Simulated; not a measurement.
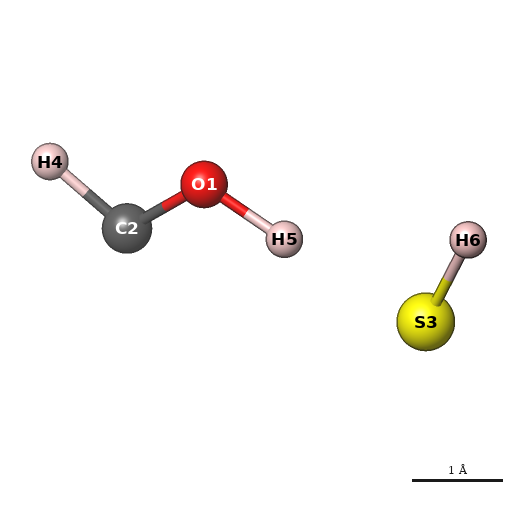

State: charge −1, singlet. Computed geometry: PBE0-D4/def2-TZVPD optimisation. No frequency run is at hand to confirm it as a minimum.

Find the hydrogen bonds (donors O, N, F, S or Cl) and give their geometry.

| D–H···A | D–H (Å) | H···A (Å) | angle (°) | kind |
| --- | --- | --- | --- | --- |
| O1–H5···S3 | 1.09 | 1.84 | 175 | intermolecular |

Timing: the PBE-D4/def2-TZVPPD run behind this (6 atoms in its input) took 1.5 s (wall time) on 2 threads of Arm Neoverse V2. The host was shared, and the program was a development build.
